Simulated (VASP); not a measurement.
# Potential calculation of CsClO2 (part 2 of 2)

Continued. System: CsClO2 (8 atoms in the cell). Method: Kohn-Sham DFT of a periodic cell, RPBE with D3, VASP PAW PBE potentials, recommended, no spin polarisation (VASP 6.6.1); cutoff 520 eV, 6×6×3 k-mesh, Gaussian smearing of 0.1 eV. The structure derives from a Materials Project entry.

Geometry of the input (Å; fractional positions):
```
3.3842  -3.4221  0.0000
3.3842  3.4221  0.0000
0.0000  0.0000  8.5736
Cs 0.5000  0.5000  0.0000
Cs 0.5000  0.5000  0.5000
Cl 0.0242  0.9758  0.7500
Cl 0.9758  0.0242  0.2500
O  0.3488  0.0350  0.7500
O  0.9650  0.6512  0.7500
O  0.0350  0.3488  0.2500
O  0.6512  0.9650  0.2500
```

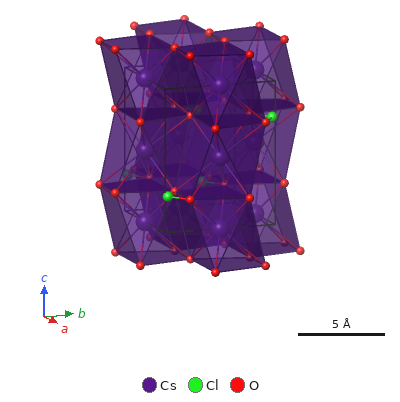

**Figure 1.** The structure (polyhedral view of the cell 2 times as large as that of the calculation, set on its symmetry axes, seen slightly off an axis; polyhedra are completed across the faces of the cell).

### Parts of OUTCAR, continued
```
   AEXX    =    0.0000 exact exchange contribution
   IVDW    =    11    specifies the selected vdW correction
   LEPSILON=     F    determine dielectric tensor
   LRPA    =     F    only Hartree local field effects (RPA)
 non-spin polarized calculation
 Gauss-broadening in eV      SIGMA  =   0.10
  energy-cutoff  :      520.00
  volume of cell :      198.58
 maximum number of plane-waves:      5367
   NGX = 17   NGY = 17   NGZ = 31

 number of electron      55.9999992 magnetization

 Free energy of the ion-electron system (eV)
  ---------------------------------------------------
  ext. energy  EPLUGINS =         0.00000000
  ---------------------------------------------------
  free energy    TOTEN  =       -28.89820543 eV

  energy without entropy =      -28.89820543  energy(sigma->0) =      -28.89820543

 E-fermi :   1.8102     XC(G=0):  -7.6019     alpha+bet : -7.4906

 val. band max:        1.3355493386   @ k =   0.0000   0.0000   0.0000
 cond. band min:       3.8501304532   @ k =   0.5000   0.5000   0.0000
 fundamental gap:      2.5145811145
 Fermi energy:         1.8102484775

 k-point     1 :       0.0000    0.0000    0.0000
  band No.  band energies     occupation
      1     -21.4229      2.00000
      2     -21.3934      2.00000
      3     -19.5826      2.00000
      4     -19.5704      2.00000
      5     -18.0478      2.00000
      6     -18.0466      2.00000
      7     -11.7593      2.00000
      8     -11.7387      2.00000
      9      -6.9678      2.00000
     10      -6.4551      2.00000
     11      -6.4021      2.00000
     12      -6.3678      2.00000
     13      -6.3193      2.00000
     14      -6.3185      2.00000
     15      -6.0035      2.00000
     16      -5.9828      2.00000
     17      -5.8998      2.00000
     18      -5.3358      2.00000
     19      -5.3291      2.00000
     20      -4.7918      2.00000
     21      -1.4358      2.00000
     22      -1.3271      2.00000
     23      -1.2984      2.00000
     24      -1.2852      2.00000
     25      -1.1250      2.00000
     26      -0.9680      2.00000
     27       1.1471      2.00000
     28       1.3355      2.00000
     29       4.6300      0.00000
     30       5.5516      0.00000
     31       5.7748      0.00000
     32       5.9481      0.00000
     33       6.0074      0.00000

 k-point     2 :       0.1667   -0.0000    0.0000
  band No.  band energies     occupation
      1     -21.4116      2.00000
      2     -21.3868      2.00000
      3     -19.5916      2.00000
      4     -19.5674      2.00000
      5     -18.0568      2.00000
      6     -18.0501      2.00000
      7     -11.7951      2.00000
      8     -11.7780      2.00000
      9      -6.9499      2.00000
     10      -6.5184      2.00000
     11      -6.4858      2.00000
     12      -6.4808      2.00000
     13      -6.3273      2.00000
     14      -6.2988      2.00000
     15      -5.9719      2.00000
     16      -5.8731      2.00000
     17      -5.6762      2.00000
     18      -5.3780      2.00000
     19      -5.1967      2.00000
     20      -4.8348      2.00000
     21      -1.4712      2.00000
     22      -1.3792      2.00000
     23      -1.2793      2.00000
     24      -1.1868      2.00000
     25      -1.1110      2.00000
     26      -0.9940      2.00000
     27       1.1272      2.00000
     28       1.2598      2.00000
     29       4.6829      0.00000
     30       5.2685      0.00000
     31       5.7045      0.00000
     32       5.7217      0.00000
     33       5.9543      0.00000

 k-point     3 :       0.3333    0.0000    0.0000
  band No.  band energies     occupation
      1     -21.3880      2.00000
      2     -21.3739      2.00000
      3     -19.6105      2.00000
      4     -19.5615      2.00000
      5     -18.0768      2.00000
      6     -18.0546      2.00000
      7     -11.8684      2.00000
      8     -11.8489      2.00000
      9      -6.9462      2.00000
     10      -6.7051      2.00000
     11      -6.6098      2.00000
     12      -6.5273      2.00000
     13      -6.3109      2.00000
     14      -6.2200      2.00000
     15      -5.9720      2.00000
     16      -5.6596      2.00000
     17      -5.4041      2.00000
     18      -5.3317      2.00000
     19      -5.0117      2.00000
     20      -4.9098      2.00000
     21      -1.5250      2.00000
     22      -1.3463      2.00000
     23      -1.3231      2.00000
     24      -1.1725      2.00000
     25      -1.0889      2.00000
     26      -0.9232      2.00000
     27       1.0559      2.00000
     28       1.1428      2.00000
     29       4.3502      0.00000
     30       4.7758      0.00000
     31       5.5063      0.00000
     32       5.5268      0.00000
     33       6.3820      0.00000

 k-point     4 :       0.5000   -0.0000    0.0000
  band No.  band energies     occupation
      1     -21.3748      2.00000
      2     -21.3684      2.00000
      3     -19.6203      2.00000
      4     -19.5585      2.00000
      5     -18.0869      2.00000
      6     -18.0567      2.00000
      7     -11.9054      2.00000
      8     -11.8811      2.00000
      9      -6.9681      2.00000
     10      -6.8001      2.00000
     11      -6.6249      2.00000
     12      -6.5099      2.00000
     13      -6.3048      2.00000
     14      -6.1721      2.00000
     15      -6.0265      2.00000
     16      -5.5819      2.00000
     17      -5.3543      2.00000
     18      -5.1756      2.00000
     19      -5.0129      2.00000
     20      -4.8743      2.00000
     21      -1.5356      2.00000
     22      -1.3886      2.00000
     23      -1.2987      2.00000
     24      -1.1476      2.00000
     25      -1.1222      2.00000
     26      -0.8608      2.00000
     27       0.9876      2.00000
     28       1.1178      2.00000
     29       4.0733      0.00000
     30       4.5162      0.00000
     31       5.4347      0.00000
     32       5.5331      0.00000
     33       6.7442      0.00000

 k-point     5 :       0.1667    0.1667    0.0000
  band No.  band energies     occupation
      1     -21.3990      2.00000
      2     -21.3797      2.00000
      3     -19.6072      2.00000
      4     -19.5645      2.00000
      5     -18.0679      2.00000
      6     -18.0454      2.00000
      7     -11.8220      2.00000
      8     -11.8219      2.00000
      9      -6.9201      2.00000
     10      -6.6545      2.00000
     11      -6.5298      2.00000
     12      -6.5081      2.00000
     13      -6.4233      2.00000
     14      -6.2583      2.00000
     15      -5.8866      2.00000
     16      -5.7183      2.00000
     17      -5.5072      2.00000
     18      -5.4440      2.00000
     19      -5.0880      2.00000
     20      -4.8717      2.00000
     21      -1.5560      2.00000
     22      -1.4329      2.00000
     23      -1.2882      2.00000
     24      -1.1974      2.00000
     25      -1.0210      2.00000
     26      -0.9142      2.00000
     27       1.1215      2.00000
     28       1.1721      2.00000
     29       4.8359      0.00000
     30       5.1129      0.00000
     31       5.4240      0.00000
     32       5.5003      0.00000
     33       6.1141      0.00000

 [... the levels of 18 k-points are left out ...]

 k-point    24 :       0.5000    0.3333    0.3333
  band No.  band energies     occupation
      1     -21.3537      2.00000
      2     -21.3502      2.00000
      3     -19.5866      2.00000
      4     -19.5623      2.00000
      5     -18.1073      2.00000
      6     -18.1063      2.00000
      7     -12.0233      2.00000
      8     -12.0196      2.00000
      9      -6.7680      2.00000
     10      -6.6740      2.00000
     11      -6.6483      2.00000
     12      -6.5396      2.00000
     13      -6.5048      2.00000
     14      -6.3643      2.00000
     15      -5.5939      2.00000
     16      -5.5150      2.00000
     17      -5.2210      2.00000
     18      -5.1212      2.00000
     19      -5.0497      2.00000
     20      -4.9214      2.00000
     21      -1.4887      2.00000
     22      -1.3445      2.00000
     23      -1.2679      2.00000
     24      -1.2059      2.00000
     25      -0.9149      2.00000
     26      -0.8821      2.00000
     27       0.9442      2.00000
     28       1.0104      2.00000
     29       4.1309      0.00000
     30       4.2462      0.00000
     31       4.4866      0.00000
     32       4.5491      0.00000
     33       6.0494      0.00000

 [... further k-points ...]

------------------------ aborting loop because EDIFF is reached ----------------------------------------

 Edisp (eV)   -2.02424

 E8    (eV) :    -0.7118

  FORCE on cell =-STRESS in cart. coord.  units (eV):
  Direction    XX          YY          ZZ          XY          YZ          ZX
  --------------------------------------------------------------------------------------
  -------------------------------------------------------------------------------------
  Total       0.87894     0.25690     0.20011     0.00000     0.00000     0.00000
  in kB       7.09129     2.07266     1.61451     0.00000     0.00000     0.00000
  external pressure =        3.59 kB  Pullay stress =        0.00 kB

 VOLUME and BASIS-vectors are now :
 -----------------------------------------------------------------------------
  energy-cutoff  :      520.00
  volume of cell :      198.58
      direct lattice vectors                 reciprocal lattice vectors
     3.384185000 -3.422146000  0.000000000     0.147746060 -0.146107150  0.000000000
     3.384185000  3.422146000  0.000000000     0.147746060  0.146107150  0.000000000
     0.000000000  0.000000000  8.573595000     0.000000000  0.000000000  0.116637187

 POSITION                                       TOTAL-FORCE (eV/Angst)
 -----------------------------------------------------------------------------------
      3.38418      0.00000      0.00000         0.000000     -0.000000      0.000000
      3.38418      0.00000      4.28680         0.000000     -0.000000      0.000000
      3.38418      3.25668      6.43020         0.000000      0.196396      0.000000
      3.38418     -3.25668      2.14340         0.000000     -0.196396     -0.000000
      1.29869     -1.07376      6.43020         0.103215     -0.122578     -0.000000
      5.46968     -1.07376      6.43020        -0.103215     -0.122578     -0.000000
      1.29869      1.07376      2.14340         0.103215      0.122578      0.000000
      5.46968      1.07376      2.14340        -0.103215      0.122578      0.000000
 -----------------------------------------------------------------------------------
    total drift:                                0.000000     -0.000000     -0.000000

  FREE ENERGIE OF THE ION-ELECTRON SYSTEM (eV)
  ---------------------------------------------------
  free  energy   TOTEN  =       -30.9224467233 eV

  energy  without entropy=      -30.9224467233  energy(sigma->0) =      -30.92244672
```

### CONTCAR
```
CsClO2
   1.00000000000000
     3.3841850000000000   -3.4221460000000001    0.0000000000000000
     3.3841850000000000    3.4221460000000001    0.0000000000000000
     0.0000000000000000    0.0000000000000000    8.5735949999999992
  Cs              Cl              O
     2     2     4
Direct
     0.5000000000000000    0.5000000000000000    0.0000000000000000
     0.5000000000000000    0.5000000000000000    0.5000000000000000
     0.0241759999999971    0.9758240000000029    0.7500000000000000
     0.9758240000000029    0.0241759999999971    0.2500000000000000
     0.3487610000000032    0.0349920000000026    0.7500000000000000
     0.9650079999999974    0.6512389999999968    0.7500000000000000
     0.0349920000000026    0.3487610000000032    0.2500000000000000
     0.6512389999999968    0.9650079999999974    0.2500000000000000

  0.00000000E+00  0.00000000E+00  0.00000000E+00
  0.00000000E+00  0.00000000E+00  0.00000000E+00
  0.00000000E+00  0.00000000E+00  0.00000000E+00
  0.00000000E+00  0.00000000E+00  0.00000000E+00
  0.00000000E+00  0.00000000E+00  0.00000000E+00
  0.00000000E+00  0.00000000E+00  0.00000000E+00
  0.00000000E+00  0.00000000E+00  0.00000000E+00
  0.00000000E+00  0.00000000E+00  0.00000000E+00
```

### Summary

| quantity | value |
| --- | --- |
| outcome | converged |
| space group (tolerance 0.01 Å) | Cmcm (63) |
| electrons treated | 56 |
| free energy | −30.9224 eV |
| dispersion energy | −2.0242 eV |
| Fermi energy of the self-consistent step | 1.810 eV |
| gap on the k-point mesh | 2.51 eV |
| pressure | 0.36 GPa |
| largest force (length of the vector) | 0.196 eV/Å |
| hardware | 1 thread of Intel Xeon (Sapphire Rapids), 64 GiB of memory available, shared host |
| wall time | 99 s |
| peak memory | 0.35 GiB |
